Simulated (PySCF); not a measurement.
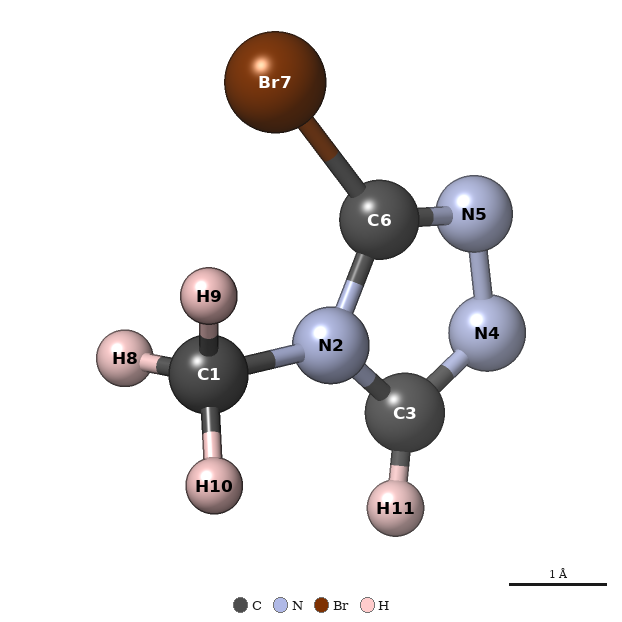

The atoms are numbered. Geometry: a distorted geometry made from a computed GFN2-xTB structure, not a minimum.

Which atoms are bonded, and how long are the bonds?

```json
{"bond": "C1–N2", "length (Å)": "1.537", "order": "single"}
{"bond": "C1–H8", "length (Å)": "1.131", "order": "single"}
{"bond": "C1–H9", "length (Å)": "1.266", "order": "single"}
{"bond": "C1–H10", "length (Å)": "1.251", "order": "single"}
{"bond": "N2–C3", "length (Å)": "1.359", "order": "aromatic"}
{"bond": "N2–C6", "length (Å)": "1.404", "order": "aromatic"}
{"bond": "C3–N4", "length (Å)": "1.308", "order": "aromatic"}
{"bond": "C3–H11", "length (Å)": "0.995", "order": "single"}
{"bond": "N4–N5", "length (Å)": "1.305", "order": "aromatic"}
{"bond": "N5–C6", "length (Å)": "1.348", "order": "aromatic"}
{"bond": "C6–Br7", "length (Å)": "1.965", "order": "single"}
```

Timing: the PBE0/pcSseg-1 NMR shielding run behind this (11 atoms in its input) took 23 s of wall time on one thread of Arm Neoverse V1, with a peak memory of 0.81 GiB. The host was shared with other jobs, which can slow a run.
